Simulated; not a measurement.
# 1T-CdBr₂ monolayer: electron bands in an electric field

1T-CdBr₂ monolayer; a = 3.995 Å in the plane. Calculated with the PBE functional (a plane-wave cutoff of 420 eV and 12 × 12 × 1 k-points). The field stands at right angles to the layer. Each panel has its zero at its own valence-band top.

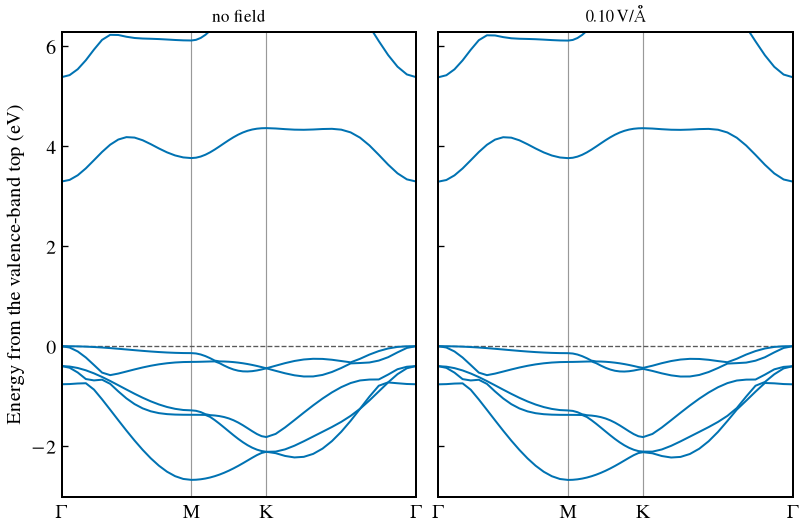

| field | gap on the path (eV) | smallest vertical gap (eV) | valence top | conduction bottom |
| --- | --- | --- | --- | --- |
| no field | 3.30 | 3.30 | Γ | Γ |
| 0.10 V/Å | 3.29 | 3.29 | Γ | Γ |

The gap on this path changes by less than 0.01 eV. PBE as a rule gives too small a gap, so the measured one is probably larger. The run leaves out spin–orbit coupling, which splits some of these bands by up to a few tenths of an eV.

Wall times of the underlying runs (PBE-D3(BJ), CdBr2, 3 atoms, k-mesh 12×12×1, cutoff 420 eV), all on 2 threads of Intel Xeon 6975P-C (Granite Rapids), shared host:

| run | wall time |
| --- | --- |
| SCF, bands and DOS | 5.4 s |
| SCF and bands | 5.5 s |
